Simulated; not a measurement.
# NaOs2: what a guessed cell relaxes into, part 3 of 4

The task: take a trial cell of NaOs2 to zero force and stress.

DFT PBE, scalar-relativistic, plane waves, PAW. The steps go on from the part before.

## (5) Final relaxation

The end of the coarse run is made exact in the group found at a tolerance of 0.06 Å and reduced to its primitive cell.

Contents of input.yaml:

```yaml
crystal:
  lattice:
    - [2.7571619154, 0.0, 0.0]
    - [-1.3785809577, 2.387772261, 0.0]
    - [0.0, 0.0, 7.586447081]
  atoms:
    - { symbol: Na, position: [0.0, 0.0, 0.5] }
    - { symbol: Os, position: [0.3333333333, 0.6666666667, 0.8645955836] }
    - { symbol: Os, position: [0.6666666667, 0.3333333333, 0.1354044164] }
basis:
  ecutwfc: 420
kpoints:
  mp_grid: { grid: [18, 18, 6] }
hamiltonian:
  xc: pbe
scf:
  occupations: { method: gaussian, width: 0.1 }
output:
  forces: true
  stress: true
  eigenvalues: true
  write_density: true
  write_potential: true
  elf: true
  volumetric_format: npy
relax:
  adjacent_minimum: "off"
  f_tol: 0.01
  max_steps: 80
  cell: { stress_tol: 0.05 }
```

Started as:

```sh
dft run input.yaml --threads 1 --pin off --max-ram 2048MiB --backend cpu --events-out ev --progress --plain --runs-dir out
```

Output:

```text
Warning: RAYON_NUM_THREADS=1 ignored (pool sized by the plan → 1); use --threads N
Engine: dft, aarch64-unknown-linux-gnu
Pseudopotentials: kind: paw
Pseudopotential: Na, paw, valence charge 9, recommended cutoff 420 eV (normal), Na.paw
Pseudopotential: Os, paw, valence charge 16, recommended cutoff 420 eV (normal), Os.paw
Functional definition: PBE
  parameter kappa = 0.804
  parameter beta = 0.06672455060314922
  exchange = pbe_x(kappa = kappa, mu = beta*pi^2/3)
  correlation = pbe_c(beta = beta)
Crystal: 3 atoms, lattice volume = 49.945 Å³
Basis set: ecut = 420 eV, 979 PW (Γ), exchange–correlation on 40×40×108 points (8 copies of the dense FFT grid, shifted against one another)
Bands: 25, of which v1, the nominal top of the filled ones, is band 21 counted from 1 (20 counted from 0)
Symmetry: 12 space group operations
Space group: P-3m1 (ITA 164), of the structure as read, at distance tolerance 3.7e-5 Å
k-points: 202 of 1944
Non-local potential: Na, projectors of the file, l = 0: 3, l = 1: 2, l = 2: 1
Non-local potential: Os, projectors of the file, l = 0: 3, l = 1: 2, l = 2: 2, l = 3: 1
PAW form: soft (Blöchl's): semilocal exchange-correlation on the pseudo side does not see the compensation charge
PAW one-centre angular grid: Na, 110 points (default); XC on 64 Gauss nodes
PAW one-centre angular grid: Os, 590 points (default); XC on 64 Gauss nodes
Initial density: superposition of atomic densities (neutral atoms: chi_scale 0, normalization atom), corrected by the library's trained network
Initial wavefunctions: pseudopotential atomic-orbital guess
Functional: x = pbe(κ = 0.804, μ = 0.2195149727645171), c = pbe(β = 0.06672455060314922)
SCF iter   1: F=—  HF=-24253.794857 eV  |F-HF|=—  |Δ(HF+E_count)|=         —  Δρ=8.49e-3  dr2=2.34e-2  ethr=1.77e-3  ⟨swp⟩=4.8  Hψ=18232  notcnv=0
preconditioner: auto → Kerker (q_TF=auto, 2.640 Å⁻¹)  [metal: Δε(μ)=0.005 eV  Ē_g=5.677 eV  σ=0.100 eV  W_gap=0.03  n_scr=12 (ndim 8)  ℏωp=21.7 eV  f_vac=0.000  D(μ)=3.50/eV (n_scr^D=38)]
SCF iter   2: F=—  HF=-24253.795867 eV  |F-HF|=—  |Δ(HF+E_count)|=   1.01e-3  Δρ=5.06e-3  dr2=1.22e-2  ethr=5.70e-5  ⟨swp⟩=1.5  Hψ=6799  notcnv=0
SCF iter   3: F=—  HF=-24253.794828 eV  |F-HF|=—  |Δ(HF+E_count)|=   1.04e-3  Δρ=1.02e-3  dr2=2.70e-3  ethr=2.98e-5  ⟨swp⟩=1.7  Hψ=5369  notcnv=0
SCF iter   4: F=—  HF=-24253.794362 eV  |F-HF|=—  |Δ(HF+E_count)|=   4.66e-4  Δρ=4.84e-4  dr2=4.60e-4  ethr=6.58e-6  ⟨swp⟩=1.5  Hψ=5268  notcnv=0
SCF iter   5: F=—  HF=-24253.794271 eV  |F-HF|=—  |Δ(HF+E_count)|=   9.04e-5  Δρ=1.68e-4  dr2=1.69e-5  ethr=1.12e-6  ⟨swp⟩=2.0  Hψ=8348  notcnv=0
SCF iter   6: F=—  HF=-24253.794266 eV  |F-HF|=—  |Δ(HF+E_count)|=   5.89e-6  Δρ=3.91e-5  dr2=7.03e-7  ethr=4.11e-8  ⟨swp⟩=2.0  Hψ=8385  notcnv=0  defer=4
SCF iter   7: F=-24253.794266 eV  HF=-24253.794266 eV  |F-HF|=3.13e-8  |Δ(HF+E_count)|=   3.25e-7  Δρ=1.12e-5  dr2=5.25e-8  ethr=2.44e-10  ⟨swp⟩=9.8  Hψ=33349  notcnv=0
SCF 1 converged in 7 iterations: F = -24253.794266 eV  dr2 = 5.25e-8
  Residual-converged pass: ⟨swp⟩=1.0  Hψ=5858  notcnv=0  max |occ|·‖R‖ = 7.1e-9 eV (tolerance 1.0e-8 eV)  dr2=5.25e-8  dr2_onsite=1.03e-10  max |Δocc| = 1.2e-10
relax step   1: F+E_penalty+E_count = -24253.79426596 eV  Δ(F+E_penalty+E_count) = +0.000e0 eV  max|allowed force component| = 2.840e-1 eV/Å  Δτ_max = 0.0000 Å  P = -0.578 GPa  Ω = 49.945 Å³  (7 SCF iters, dr2 threshold 1.00e-7 eV, accepted)
Crystal: 3 atoms, lattice volume = 50.196 Å³
Initial density: handed on by an earlier stage of this run
Initial wavefunctions: those handed on with the density
iter 1 solved again at ethr=6.90e-6 eV; its pass at ethr=3.10e-3 eV (dr2=2.83e-3 eV) is discarded
SCF iter   1: F=—  HF=-24253.793555 eV  |F-HF|=—  |Δ(HF+E_count)|=         —  Δρ=1.67e-3  dr2=2.98e-3  ethr=6.90e-6  ⟨swp⟩=2.0  Hψ=20611  notcnv=0
preconditioner: auto → Kerker (q_TF=auto, 2.638 Å⁻¹)  [metal: Δε(μ)=0.002 eV  Ē_g=11.272 eV  σ=0.100 eV  W_gap=0.01  n_scr=12 (ndim 8)  ℏωp=25.1 eV  f_vac=0.000  D(μ)=3.02/eV (n_scr^D=36)]
SCF iter   2: F=—  HF=-24253.793352 eV  |F-HF|=—  |Δ(HF+E_count)|=   2.03e-4  Δρ=9.83e-4  dr2=1.35e-3  ethr=6.90e-6  ⟨swp⟩=1.0  Hψ=5050  notcnv=0
SCF iter   3: F=—  HF=-24253.793165 eV  |F-HF|=—  |Δ(HF+E_count)|=   1.87e-4  Δρ=1.62e-4  dr2=3.06e-5  ethr=3.30e-6  ⟨swp⟩=2.0  Hψ=6662  notcnv=0
SCF iter   4: F=—  HF=-24253.793141 eV  |F-HF|=—  |Δ(HF+E_count)|=   2.35e-5  Δρ=5.76e-5  dr2=3.67e-6  ethr=7.45e-8  ⟨swp⟩=2.6  Hψ=7281  notcnv=0
SCF iter   5: F=—  HF=-24253.793141 eV  |F-HF|=—  |Δ(HF+E_count)|=   4.10e-7  Δρ=2.27e-5  dr2=5.34e-7  ethr=8.95e-9  ⟨swp⟩=2.0  Hψ=7731  notcnv=0
SCF iter   6: F=-24253.793141 eV  HF=-24253.793141 eV  |F-HF|=2.37e-8  |Δ(HF+E_count)|=   1.36e-7  Δρ=6.84e-6  dr2=4.27e-8  ethr=7.32e-10  ⟨swp⟩=8.2  Hψ=32194  notcnv=0
SCF 2 converged in 6 iterations: F = -24253.793141 eV  dr2 = 4.27e-8
  Residual-converged pass: ⟨swp⟩=1.0  Hψ=5859  notcnv=0  max |occ|·‖R‖ = 7.0e-9 eV (tolerance 1.0e-8 eV)  dr2=4.27e-8  dr2_onsite=1.40e-9  max |Δocc| = 1.6e-10
relax step   2: F+E_penalty+E_count = -24253.79314085 eV  Δ(F+E_penalty+E_count) = +1.125e-3 eV  max|allowed force component| = 3.690e-1 eV/Å  Δτ_max = 0.0213 Å  P = +0.817 GPa  Ω = 50.196 Å³  energy of the carried Pulay correction = -7.451e-5 eV  (6 SCF iters, dr2 threshold 3.00e-7 eV, rejected (line search))
Crystal: 3 atoms, lattice volume = 49.985 Å³
iter 1 solved again at ethr=2.88e-6 eV; its pass at ethr=3.10e-3 eV (dr2=1.18e-3 eV) is discarded
SCF iter   1: F=—  HF=-24253.797168 eV  |F-HF|=—  |Δ(HF+E_count)|=         —  Δρ=1.05e-3  dr2=1.24e-3  ethr=2.88e-6  ⟨swp⟩=2.3  Hψ=22722  notcnv=0
preconditioner: auto → Kerker (q_TF=auto, 2.640 Å⁻¹)  [metal: Δε(μ)=0.002 eV  Ē_g=11.251 eV  σ=0.100 eV  W_gap=0.01  n_scr=12 (ndim 8)  ℏωp=25.2 eV  f_vac=0.000  D(μ)=3.28/eV (n_scr^D=38)]
SCF iter   2: F=—  HF=-24253.797086 eV  |F-HF|=—  |Δ(HF+E_count)|=   8.21e-5  Δρ=6.06e-4  dr2=5.26e-4  ethr=2.88e-6  ⟨swp⟩=1.0  Hψ=5050  notcnv=0
SCF iter   3: F=—  HF=-24253.797016 eV  |F-HF|=—  |Δ(HF+E_count)|=   6.96e-5  Δρ=1.09e-4  dr2=2.37e-5  ethr=1.28e-6  ⟨swp⟩=2.2  Hψ=6333  notcnv=0
SCF iter   4: F=—  HF=-24253.797001 eV  |F-HF|=—  |Δ(HF+E_count)|=   1.51e-5  Δρ=5.26e-5  dr2=1.65e-6  ethr=5.79e-8  ⟨swp⟩=2.0  Hψ=6873  notcnv=0
SCF iter   5: F=—  HF=-24253.796999 eV  |F-HF|=—  |Δ(HF+E_count)|=   1.87e-6  Δρ=1.79e-5  dr2=2.85e-7  ethr=4.02e-9  ⟨swp⟩=2.0  Hψ=7824  notcnv=0
SCF iter   6: F=—  HF=-24253.796999 eV  |F-HF|=—  |Δ(HF+E_count)|=   4.68e-8  Δρ=4.79e-6  dr2=2.96e-8  ethr=6.95e-10  ⟨swp⟩=2.0  Hψ=7126  notcnv=0
SCF iter   7: F=—  HF=-24253.796999 eV  |F-HF|=—  |Δ(HF+E_count)|=   4.93e-9  Δρ=1.42e-6  dr2=1.15e-9  ethr=7.21e-11  ⟨swp⟩=1.9  Hψ=5781  notcnv=0
SCF iter   8: F=—  HF=-24253.796999 eV  |F-HF|=—  |Δ(HF+E_count)|=  2.04e-10  Δρ=3.24e-7  dr2=8.11e-11  ethr=2.81e-12  ⟨swp⟩=2.0  Hψ=6306  notcnv=0
SCF iter   9: F=-24253.796999 eV  HF=-24253.796999 eV  |F-HF|=3.64e-12  |Δ(HF+E_count)|=  3.64e-12  Δρ=9.86e-8  dr2=6.40e-12  ethr=1.00e-12  ⟨swp⟩=5.3  Hψ=19966  notcnv=0
SCF 3 converged in 9 iterations: F = -24253.796999 eV  dr2 = 6.40e-12
relax step   3: F+E_penalty+E_count = -24253.79699924 eV  Δ(F+E_penalty+E_count) = -2.733e-3 eV  max|allowed force component| = 1.904e-2 eV/Å  Δτ_max = 0.0077 Å  P = +0.035 GPa  Ω = 49.985 Å³  energy of the carried Pulay correction = -1.185e-5 eV  (9 SCF iters, accepted)
Crystal: 3 atoms, lattice volume = 50.101 Å³
iter 1 solved again at ethr=3.87e-7 eV; its pass at ethr=3.10e-3 eV (dr2=1.59e-4 eV) is discarded
SCF iter   1: F=—  HF=-24253.797000 eV  |F-HF|=—  |Δ(HF+E_count)|=         —  Δρ=2.91e-4  dr2=1.62e-4  ethr=3.87e-7  ⟨swp⟩=2.0  Hψ=22940  notcnv=0
preconditioner: auto → Kerker (q_TF=auto, 2.639 Å⁻¹)  [metal: Δε(μ)=0.006 eV  Ē_g=11.244 eV  σ=0.100 eV  W_gap=0.04  n_scr=12 (ndim 8)  ℏωp=25.2 eV  f_vac=0.000  D(μ)=3.24/eV (n_scr^D=38)]
SCF iter   2: F=—  HF=-24253.796989 eV  |F-HF|=—  |Δ(HF+E_count)|=   1.11e-5  Δρ=1.55e-4  dr2=6.85e-5  ethr=3.87e-7  ⟨swp⟩=1.0  Hψ=5050  notcnv=0
SCF iter   3: F=—  HF=-24253.796971 eV  |F-HF|=—  |Δ(HF+E_count)|=   1.83e-5  Δρ=4.17e-5  dr2=5.94e-6  ethr=1.67e-7  ⟨swp⟩=1.5  Hψ=5178  notcnv=0
SCF iter   4: F=—  HF=-24253.796964 eV  |F-HF|=—  |Δ(HF+E_count)|=   6.53e-6  Δρ=2.22e-5  dr2=4.69e-7  ethr=1.45e-8  ⟨swp⟩=2.1  Hψ=6670  notcnv=0
SCF iter   5: F=—  HF=-24253.796964 eV  |F-HF|=—  |Δ(HF+E_count)|=   1.02e-7  Δρ=8.05e-6  dr2=4.66e-8  ethr=1.14e-9  ⟨swp⟩=2.0  Hψ=8554  notcnv=0
SCF iter   6: F=-24253.796964 eV  HF=-24253.796964 eV  |F-HF|=1.95e-9  |Δ(HF+E_count)|=   5.85e-9  Δρ=2.23e-6  dr2=3.55e-9  ethr=5.53e-11  ⟨swp⟩=7.2  Hψ=26795  notcnv=0
SCF 4 converged in 6 iterations: F = -24253.796964 eV  dr2 = 3.55e-9
relax step   4: F+E_penalty+E_count = -24253.79696406 eV  Δ(F+E_penalty+E_count) = +3.518e-5 eV  max|allowed force component| = 5.931e-3 eV/Å  Δτ_max = 0.0027 Å  P = -0.086 GPa  Ω = 50.101 Å³  energy of the carried Pulay correction = -4.656e-5 eV  (6 SCF iters, dr2 threshold 2.27e-8 eV, rejected (line search))
Crystal: 3 atoms, lattice volume = 50.039 Å³
iter 1 solved again at ethr=1.00e-7 eV; its pass at ethr=3.10e-3 eV (dr2=4.10e-5 eV) is discarded
SCF iter   1: F=—  HF=-24253.797043 eV  |F-HF|=—  |Δ(HF+E_count)|=         —  Δρ=1.44e-4  dr2=4.14e-5  ethr=1.00e-7  ⟨swp⟩=2.0  Hψ=22940  notcnv=0
preconditioner: auto → Kerker (q_TF=auto, 2.639 Å⁻¹)  [metal: Δε(μ)=0.007 eV  Ē_g=11.248 eV  σ=0.100 eV  W_gap=0.04  n_scr=12 (ndim 8)  ℏωp=25.2 eV  f_vac=0.000  D(μ)=3.26/eV (n_scr^D=38)]
SCF iter   2: F=—  HF=-24253.797032 eV  |F-HF|=—  |Δ(HF+E_count)|=   1.04e-5  Δρ=7.72e-5  dr2=1.78e-5  ethr=1.00e-7  ⟨swp⟩=1.0  Hψ=5050  notcnv=0
SCF iter   3: F=—  HF=-24253.797026 eV  |F-HF|=—  |Δ(HF+E_count)|=   6.02e-6  Δρ=2.10e-5  dr2=1.54e-6  ethr=4.33e-8  ⟨swp⟩=1.4  Hψ=5169  notcnv=0
SCF iter   4: F=—  HF=-24253.797023 eV  |F-HF|=—  |Δ(HF+E_count)|=   3.22e-6  Δρ=1.14e-5  dr2=1.12e-7  ethr=3.77e-9  ⟨swp⟩=2.0  Hψ=6386  notcnv=0
SCF iter   5: F=—  HF=-24253.797023 eV  |F-HF|=—  |Δ(HF+E_count)|=   2.66e-8  Δρ=4.03e-6  dr2=1.17e-8  ethr=2.73e-10  ⟨swp⟩=2.0  Hψ=8507  notcnv=0
SCF iter   6: F=—  HF=-24253.797023 eV  |F-HF|=—  |Δ(HF+E_count)|=   1.52e-9  Δρ=1.15e-6  dr2=8.46e-10  ethr=2.86e-11  ⟨swp⟩=2.0  Hψ=6881  notcnv=0
SCF iter   7: F=—  HF=-24253.797023 eV  |F-HF|=—  |Δ(HF+E_count)|=  1.96e-10  Δρ=2.82e-7  dr2=4.37e-11  ethr=2.06e-12  ⟨swp⟩=2.0  Hψ=6787  notcnv=0
SCF iter   8: F=-24253.797023 eV  HF=-24253.797023 eV  |F-HF|=7.28e-12  |Δ(HF+E_count)|=  7.28e-12  Δρ=7.74e-8  dr2=3.00e-12  ethr=1.00e-12  ⟨swp⟩=5.1  Hψ=19811  notcnv=0
SCF 5 converged in 8 iterations: F = -24253.797023 eV  dr2 = 3.00e-12
relax step   5: F+E_penalty+E_count = -24253.79702305 eV  Δ(F+E_penalty+E_count) = -2.381e-5 eV  max|allowed force component| = 5.456e-4 eV/Å  Δτ_max = 0.0015 Å  P = +0.003 GPa  Ω = 50.039 Å³  energy of the carried Pulay correction = -2.802e-5 eV  (8 SCF iters, accepted)
Initial wavefunctions: pseudopotential atomic-orbital guess (no wavefunctions were taken with the density)
iter 1 solved again at ethr=1.95e-7 eV; its pass at ethr=3.10e-3 eV (dr2=7.99e-5 eV) is discarded
SCF iter   1: F=—  HF=-24253.797062 eV  |F-HF|=—  |Δ(HF+E_count)|=         —  Δρ=5.21e-6  dr2=3.69e-9  ethr=1.95e-7  ⟨swp⟩=3.0  Hψ=31067  notcnv=0
eigensolver tolerance schedule: the retry pair's looser diagonalisation over-reported the residual by 21632.66 of it (diagonalisation noise at an unbounded share of the residual, at the tolerance the schedule requests for it); recorded, not acted on — ethr = c·dr2/N_el stays at c = 1.0e-1
preconditioner: auto → Kerker (q_TF=auto, 2.639 Å⁻¹)  [metal: Δε(μ)=0.007 eV  Ē_g=11.247 eV  σ=0.100 eV  W_gap=0.04  n_scr=12 (ndim 8)  ℏωp=25.2 eV  f_vac=0.000  D(μ)=3.26/eV (n_scr^D=38)]
SCF iter   2: F=—  HF=-24253.797050 eV  |F-HF|=—  |Δ(HF+E_count)|=   1.20e-5  Δρ=2.69e-6  dr2=6.28e-10  ethr=9.01e-12  ⟨swp⟩=3.1  Hψ=11504  notcnv=0
SCF iter   3: F=—  HF=-24253.797050 eV  |F-HF|=—  |Δ(HF+E_count)|=  1.56e-10  Δρ=1.20e-6  dr2=1.65e-10  ethr=1.53e-12  ⟨swp⟩=2.2  Hψ=8770  notcnv=0
iter 4 did not close the SCF: its close was put off for the readings that it lacked (scf_convergence_deferred on its scf_iter line)
SCF iter   4: F=-24253.797050 eV  HF=-24253.797050 eV  |F-HF|=3.27e-11  |Δ(HF+E_count)|=  7.28e-11  Δρ=1.47e-7  dr2=2.72e-11  ethr=1.00e-12  ⟨swp⟩=1.0  Hψ=5050  notcnv=0
iter 5 did not close the SCF: its close was put off for the readings that it lacked (scf_convergence_deferred on its scf_iter line)
SCF iter   5: F=-24253.797050 eV  HF=-24253.797050 eV  |F-HF|=1.46e-11  |Δ(HF+E_count)|=  3.64e-12  Δρ=7.67e-8  dr2=1.11e-11  ethr=1.00e-12  ⟨swp⟩=1.0  Hψ=5050  notcnv=0
iter 6 did not close the SCF: its close was put off for the readings that it lacked (scf_convergence_deferred on its scf_iter line)
SCF iter   6: F=-24253.797050 eV  HF=-24253.797050 eV  |F-HF|=7.28e-12  |Δ(HF+E_count)|=    0.00e0  Δρ=4.35e-8  dr2=2.56e-12  ethr=1.00e-12  ⟨swp⟩=1.0  Hψ=5050  notcnv=0
iter 7 did not close the SCF: its close was put off for the readings that it lacked (scf_convergence_deferred on its scf_iter line)
SCF iter   7: F=-24253.797050 eV  HF=-24253.797050 eV  |F-HF|=0.00e0  |Δ(HF+E_count)|=  7.28e-12  Δρ=6.44e-9  dr2=3.89e-14  ethr=1.00e-12  ⟨swp⟩=1.0  Hψ=5050  notcnv=0
SCF iter   8: F=-24253.797050 eV  HF=-24253.797050 eV  |F-HF|=1.46e-11  |Δ(HF+E_count)|=  3.64e-12  Δρ=3.48e-9  dr2=1.40e-14  ethr=1.00e-12  ⟨swp⟩=2.7  Hψ=15012  notcnv=0
SCF 6 converged in 8 iterations: F = -24253.797050 eV  dr2 = 1.40e-14
relax step   6: F+E_penalty+E_count = -24253.79705031 eV  Δ(F+E_penalty+E_count) = -2.727e-5 eV  max|allowed force component| = 5.398e-4 eV/Å  Δτ_max = 0.0000 Å  P = +0.003 GPa  Ω = 50.039 Å³  stress off target by 2.66e-3 GPa  SCF on the basis re-selected at this cell (its energy is not comparable with the rows above)  (8 SCF iters)
basis re-selected at this cell: Δ(F+E_penalty+E_count) = -2.727e-5 eV, ΔP = -0.000 GPa vs the last step (what re-selecting the basis moved, of the pressure what is left beyond the Pulay correction that the steps carried, after the strain that the cell walked since its last selection, with what the two solves' SCF thresholds leave and, on support functions, any second-order correction that the steps lacked; it is no measure of the basis error at this ecutwfc). This SCF's stress stands 2.66e-3 GPa from its target on what of the cell is left free (relax.cell.stress_tol is 5.00e-2 GPa) and its largest allowed force component is 5.40e-4 eV/Å (relax.f_tol is 1.00e-2 eV/Å): within both
SCF converged after 8 iterations
Free energy (F): -24253.797050 eV
Harris-Foulkes:  -24253.797050 eV  (|F-HF|=1.46e-11)
Internal energy: -24253.780774 eV  (E = F + TS)
E sigma→0 (E₀):  -24253.788912 eV
Entropy (-TS):   -0.016276 eV (-5.425 meV/atom)
Fermi energy:    16.311583 eV
--- Per-component energies (eV) ---
  E_band       = -539.966332
  E_kinetic    = 1243.693768
  E_local      = -4388.043852  (includes V_loc(G=0)·N_el)
  E_nonlocal   = 111.946611
  E_hartree    = 1783.574037
  E_xc         = -571.150003
  E_vxc        = -616.481755  (∫ρ·V_xc dr)
  E_paw        = -18286.436079  (= ΣΔE_a)
  E_vpaw       = -458.228996  (= ΣTr[D̂ρ^β])
  E_aug_tail   = -0.000177  (compensation charges beyond the density's cutoff)
  E_ewald      = -4147.365079
  E_smearing   = -0.016276  (= −TS)
  E_closure    = 0.000000  (closes the sum)
  Σ components = -24253.797050   (vs F -24253.797050, Δ=0.00e0)
--- Forces (eV/Å), atoms counted from 1 ---
  atom   1  Na     0.00000000     0.00000000     0.00000000
  atom   2  Os     0.00000000     0.00000000    -0.00053978
  atom   3  Os    -0.00000000    -0.00000000     0.00053978
  max |Σ_I F_I| component: 2.31e-18 eV/Å
--- Stress (GPa, compression-positive) ---
        0.002661      -0.000000       0.000000
        0.000000       0.002661       0.000000
        0.000000       0.000000       0.002178
  P = ⅓ Tr σ = 0.0025 GPa (0.025 kbar)
--- Band table (eV; the first three rows and the last of 202) ---
  k-point 0: bands = ["-70.1266", "-70.0357", "-36.5209", "-29.9181", "-29.2430", "-29.2430", "-29.1486", "-29.1002", "-29.1002", "-8.3450", "-8.2851", "-8.2851", "6.8955", "8.9053", "12.4591", "13.3606", "13.4153", "13.4153", "13.6324", "13.6324", "14.6437", "16.1840", "16.1840", "17.9425", "17.9425"]
  k-point 1: bands = ["-70.1266", "-70.0357", "-36.5209", "-29.9181", "-29.2430", "-29.2430", "-29.1486", "-29.1002", "-29.1002", "-8.3450", "-8.2851", "-8.2851", "6.9138", "8.8929", "12.2432", "13.4152", "13.4152", "13.4339", "13.6326", "13.6326", "14.9516", "16.1844", "16.1844", "17.9417", "17.9417"]
  k-point 2: bands = ["-70.1266", "-70.0357", "-36.5209", "-29.9182", "-29.2430", "-29.2430", "-29.1485", "-29.1002", "-29.1002", "-8.3452", "-8.2851", "-8.2851", "6.9518", "8.8663", "11.9385", "13.4150", "13.4150", "13.4943", "13.6329", "13.6329", "15.6150", "16.1853", "16.1853", "17.9400", "17.9400"]
  k-point 201: bands = ["-70.0239", "-70.0239", "-36.4530", "-29.8086", "-29.8086", "-29.7823", "-29.5002", "-29.2660", "-29.2660", "-8.5846", "-8.5846", "-8.2518", "10.7767", "11.4762", "11.4762", "13.0027", "13.4071", "13.4071", "13.8323", "16.5031", "17.0028", "17.0028", "20.9660", "20.9660", "21.9652"]
--- Relaxed structure (5 steps of the walk, 3 accepted, 1 SCFs on fresh bases) ---
  F+E_penalty+E_count = -24253.79705031 eV   max|allowed force component| = 5.398e-4 eV/Å   (the final SCF, on the basis selected at the relaxed cell)
  cell:  # Å, volume = 50.0392 Å³
    - [2.7605241478182494, -1.0766263003072946e-32, 3.0177274365576405e-19]
    - [-1.3802620739091247, 2.390684039770993, -1.508863718278927e-19]
    - [8.303404081876122e-19, -4.655172639972175e-32, 7.582221879985832]
  atoms:
    - { symbol: Na, position: [-9.62964972193618e-35, -7.169602211550008e-35, 0.5000000000000001] }
    - { symbol: Os, position: [0.3333333333333333, 0.6666666666666666, 0.8657996519435365] }
    - { symbol: Os, position: [0.6666666666666666, 0.3333333333333333, 0.1342003480564637] }
```

Wall time 79 s (1 thread of Arm Neoverse V1, shared host); peak memory 0.47 GiB.

Relaxation path:

| step | energy from step 1 (eV/cell) | largest force component (eV/Å) | pressure (GPa) | volume (Å³) |
| --- | --- | --- | --- | --- |
| 1 | 0.0000 | 0.2840 | -0.58 | 49.95 |
| 2 | 0.0011 | 0.3690 | 0.82 | 50.20 |
| 3 | -0.0027 | 0.0190 | 0.03 | 49.98 |
| 4 | -0.0027 | 0.0059 | -0.09 | 50.10 |
| 5 | -0.0028 | 0.0005 | 0.00 | 50.04 |
| 6 | -0.0028 | 0.0005 | 0.00 | 50.04 |

Step 1 is the start. Step 6 repeats the geometry before it on a plane-wave basis chosen anew for that cell, so its energy need not be comparable with the rows above. Steps 2, 4 were tried and not accepted.

|  | before | after | change |
| --- | --- | --- | --- |
| a (Å) | 2.757 | 2.761 | +0.1 % |
| b (Å) | 2.757 | 2.761 | +0.1 % |
| c (Å) | 7.586 | 7.582 | -0.1 % |
| volume (Å³/atom) | 16.65 | 16.68 | +0.2 % |
| shortest distance (Å) | 2.599 | 2.585 | -0.5 % |
| space group (0.01 Å) | P-3m1 | P-3m1 | same |

The run keeps the 12 symmetry operations of the start, so it could not have lowered the symmetry.

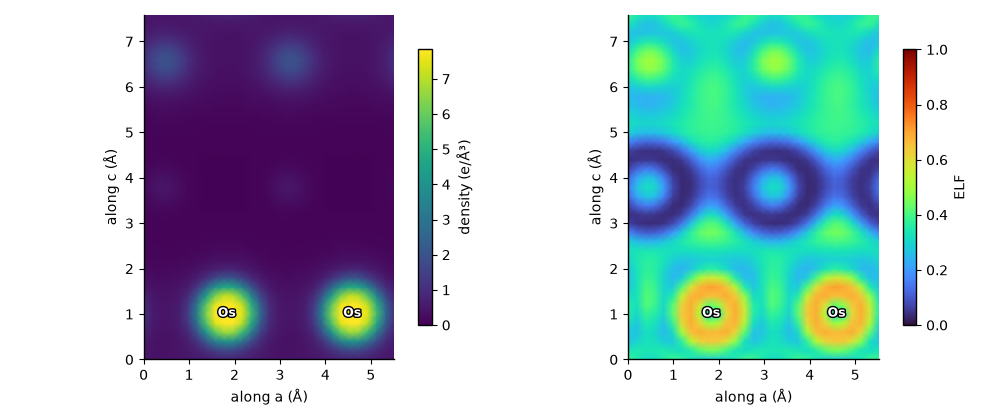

Density (left) and ELF (right) in a lattice plane of the grid's cell (edges 2.76 and 7.58 Å, at 0.333 of the third edge), which holds Os. Only atoms in the plane are labelled. Both are smooth fields of the valence electrons: close to the nuclei they are not physical.

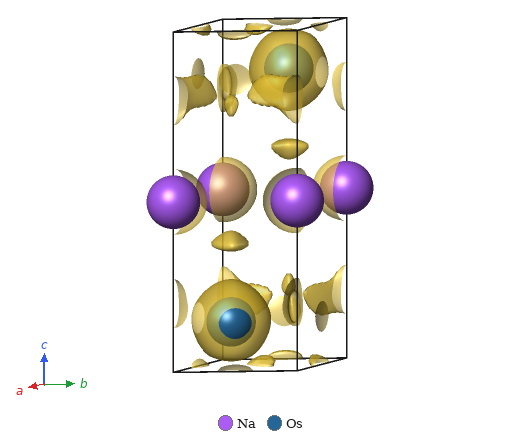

Surface of ELF = 0.40, drawn in one cell.

Outside the cores ELF peaks at 0.45 on the Os–Os line, 1.3 Å from Os; 0.45 between the atoms, 1.6 Å from Os.

(Continued in part 4 of 4.)
